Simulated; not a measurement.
HF···CH₃NO

```yaml
atoms:
  - { symbol: H, position_ang: [-1.2667, 0.3770, 0.4931] }
  - { symbol: N, position_ang: [0.0902, -0.2543, 0.8758] }
  - { symbol: C, position_ang: [0.8169, -0.2811, -0.1659] }
  - { symbol: H, position_ang: [1.8339, -0.6722, -0.2080] }
  - { symbol: O, position_ang: [0.4088, 0.1710, -1.3308] }
  - { symbol: H, position_ang: [-0.5101, 0.5078, -1.2269] }
  - { symbol: F, position_ang: [-1.9112, 0.7882, -0.1342] }
  - { symbol: H, position_ang: [0.5383, -0.6364, 1.6971] }
```

The product side of a reaction path; geometry: PBE0-D4/def2-TZVP.

Computed with RKS PBE0-D4/def2-TZVPP.

Question: Predict the electron density and electron localisation function between the atoms.

Answer: N2···H1 (1.54 Å): the density falls to about 0.53 e/Å³ on the way; the ELF peaks at about 0.95 between the atoms (a closed-shell contact with the geometry of a hydrogen bond).
C–N (1.27 Å): the density is about 2.9 e/Å³ at the midpoint; the ELF peaks at about 0.90 between the atoms (a multiple bond).
C–O (1.31 Å): ρ at the midpoint is about 2.6 e/Å³; the ELF peaks at about 0.90 between the atoms (a polar covalent bond).
O–H (0.98 Å): ρ is about 3.8 e/Å³ halfway; the ELF climbs to about 1 towards the hydrogen, as it does in any bond to H: an ordinary covalent bond to hydrogen.

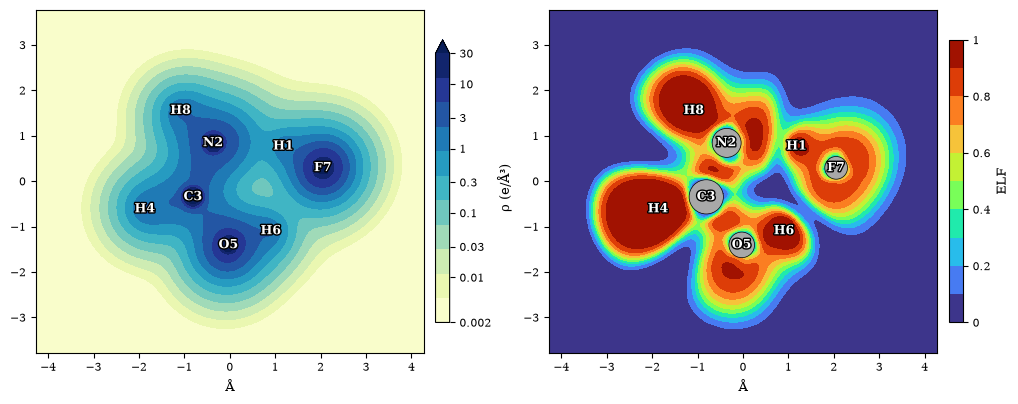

Computed electron density and electron localisation function on the molecular plane, in this order. Grey discs cover the atomic cores in the ELF map. 

The PBE0-D4/def2-TZVPP run behind this (8 atoms in its input) took 2.3 s (wall time) on 2 threads (processor not recorded). The command was `dft run in.yaml --threads 2 --pin off --events-out ev --progress --plain --max-ram 4352MiB`. The program was a development build.
